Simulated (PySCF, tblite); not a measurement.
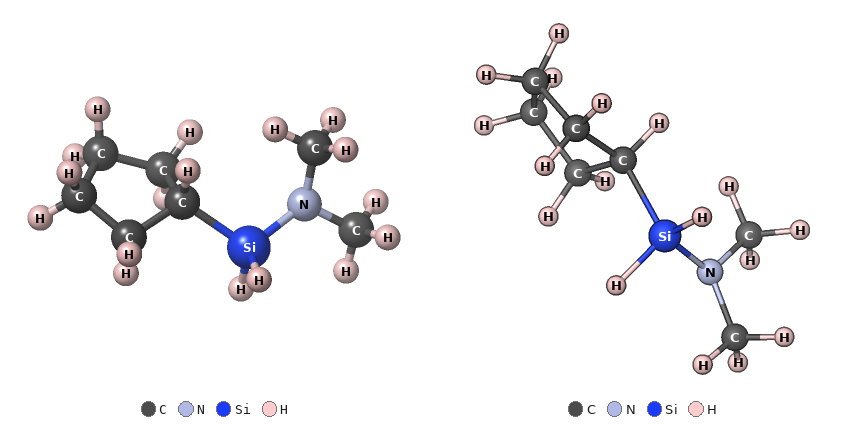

Two views of one molecule.

The computed structure is the end point of a GFN2-xTB optimisation. A GFN2-xTB frequency run at this geometry shows a minimum.

Question: Count the atoms of each element.

Answer: C₇H₁₇NSi, 26 atoms: 7 carbon, 17 hydrogen, 1 nitrogen and 1 silicon.

Question: What is the point group of this geometry?

Answer: C1.

Question: Name functional groups in it.

Answer: Among them: Si–H bond, Si–N bond.

The parts below concern this one geometry. Atoms keep their numbers from picture to picture.

Shape

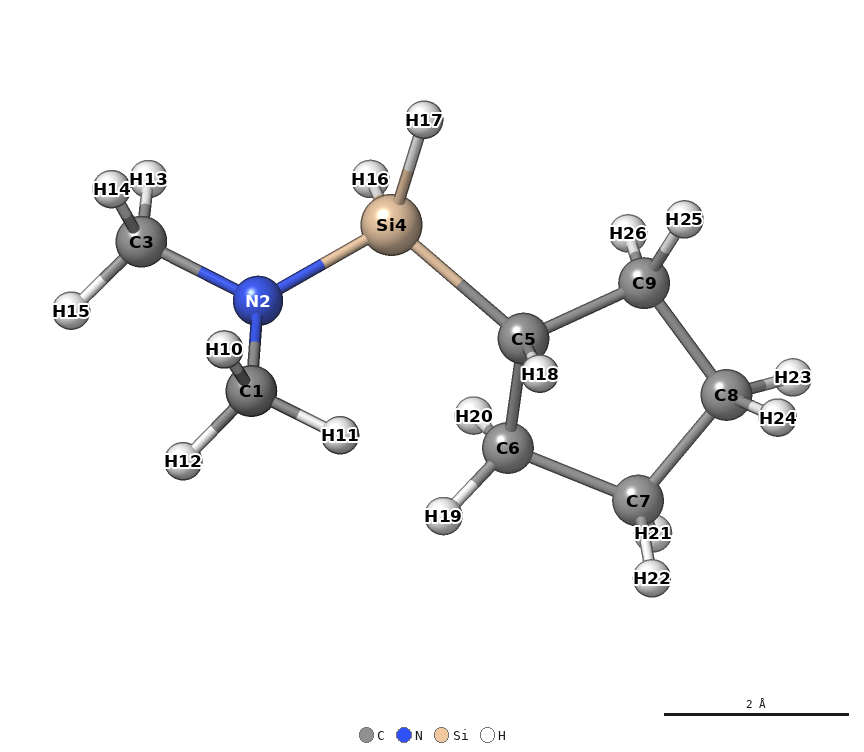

A GFN2-xTB frequency run at this geometry shows a minimum.

Give these bond angles: N2–C1–H12, Si4–C5–C6, C5–Si4–H16, C5–C6–C7, C5–C6–H19, C5–C9–C8, C6–C5–H18, C6–C7–C8, C7–C6–H19, C7–C6–H20, C7–C8–C9, C8–C7–H22.

```
     angle  degrees
 N2–C1–H12    109.7
 Si4–C5–C6    114.7
C5–Si4–H16    110.6
  C5–C6–C7    104.8
 C5–C6–H19    112.6
  C5–C9–C8    104.1
 C6–C5–H18    108.5
  C6–C7–C8    105.8
 C7–C6–H19    112.3
 C7–C6–H20    109.9
  C7–C8–C9    105.5
 C8–C7–H22    110.3
```

Quadrupole coupling

A GFN2-xTB frequency run at this geometry shows a minimum. Electric field gradients from the ground-state density, PBE0/pcSseg-1 (PySCF 2.14.0), non-relativistic apart from any core potentials.

Give the largest field-gradient component, the quadrupole coupling constant and the asymmetry for 14N at N2 (Q = 20.44 mb).

```csv
atom,V_zz (a.u.),e²qQ/h (MHz),η
N2,−1.122,−5.39,0.37
```

Charges

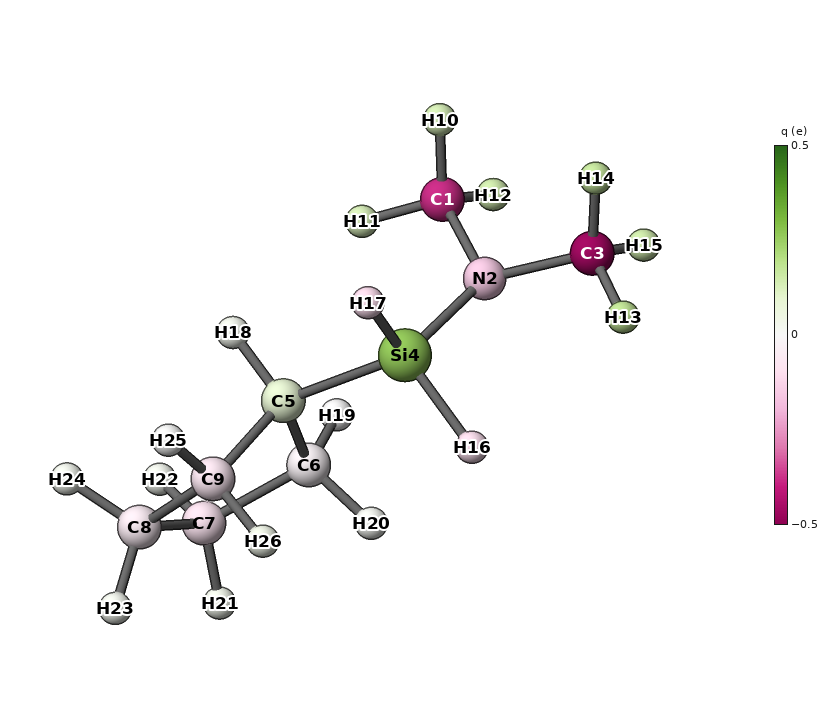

Atoms are coloured by their ESP-fitted charges. A GFN2-xTB frequency run at this geometry shows a minimum. Level of theory: PBE0/pcSseg-1, gas phase (PySCF 2.14.0).

Question: Which atom carries the highest charge (most positive or least negative)?

Answer: Si4 (0.26 e).

Question: And the lowest?

Answer: C3 (−0.46 e).

List the ESP-fitted charges.

```tsv
atom	value (e)
C1	−0.38
N2	−0.15
C3	−0.46
Si4	0.26
C5	0.09
C6	−0.02
C7	−0.08
C8	−0.05
C9	−0.07
H10	0.13
H11	0.13
H12	0.14
H13	0.17
H14	0.16
H15	0.15
H16	−0.09
H17	−0.10
H18	0.03
H19	0.00
H20	0.01
H21	0.03
H22	0.02
H23	0.02
H24	0.02
H25	0.00
H26	0.04
```

Ring current

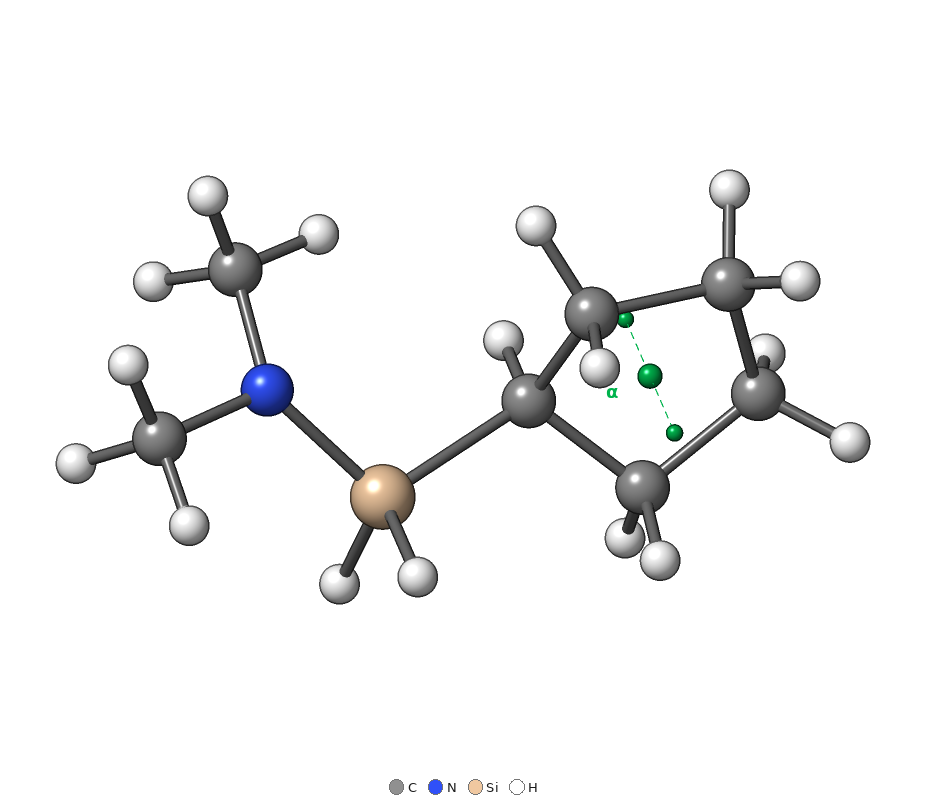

The small points mark where nucleus-independent chemical shifts (NICS) were computed: at the centre of each lettered ring and 1 Å above and below it. A GFN2-xTB frequency run at this geometry shows a minimum. Method: GIAO PBE0/pcSseg-1 NMR shielding, non-relativistic, gas phase (PySCF 2.14.0).

Give NICS(0), NICS(1) and the out-of-plane component NICS(1)zz for each ring (means of the two sides).

| ring | members | NICS(0) | NICS(1) | NICS(1)zz |
| --- | --- | --- | --- | --- |
| α | C5 | −5.7 | −4.2 | −4.6 |

Values in ppm.

Question: What do the values say about the ring currents?

Answer: Ring α: weak, as in a non-aromatic ring. NICS is one index among several.

The geometry is semi-empirical. Around Si such bond lengths and angles can be off by a tenth of an ångström or more and by several degrees, and values that hang on the shape move with them.

Wall-clock with 26 atoms in the input: PBE0/pcSseg-1 NMR shielding in PySCF, 1.9 min, on one thread of Arm Neoverse N1. The hosts were shared with other jobs.
